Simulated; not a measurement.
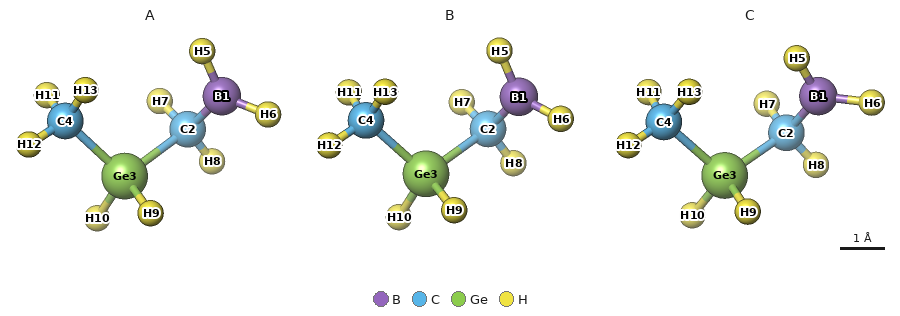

3 geometries from one relaxation of C$_{2}$H$_{9}$BGe (coarse preliminary run), in shuffled order. Style: ball-and-stick. Shown at a tilt.

The start comes from a force field.

Computed with RKS PBE-D4/def2-SVP. Settings: force threshold 0.03 eV/Å; at most 200 steps.

Q: Put them in the order of the run, from the start to the converged end.

A: C, A, B. They are steps 0, 3, 7, at +0.443 eV, +0.023 eV relative to the last. The largest move after the best rigid fit is that of H6, 0.57 Å. By element the largest moves are H 0.57 Å, C 0.14 Å, Ge 0.07 Å, B 0.03 Å. Some distances before and after: C2–Ge3 1.917 → 2.020 Å, C4–H11 1.170 → 1.108 Å, B1–H5 1.167 → 1.221 Å, C4–H12 1.056 → 1.107 Å. Bond angles that change, for instance: H12–C4–H13 116.3° → 108.8°, B1–C2–Ge3 108.2° → 100.8°, B1–C2–H7 110.0° → 117.4°. Among other motions, groups turn about B1–C2 by about 25°. Over 7 geometry steps the energy falls by 0.443 eV. The largest force component goes from 3.9 to 0.026 eV/Å.

The run behind this (13 atoms in its input) took 10 s on 4 threads of Arm Neoverse V2. Launch command: `dft run in.yaml --threads 4 --pin off --events-out ev --progress --plain --max-ram 10444MiB`. The host was shared with other jobs. The program was a development build.
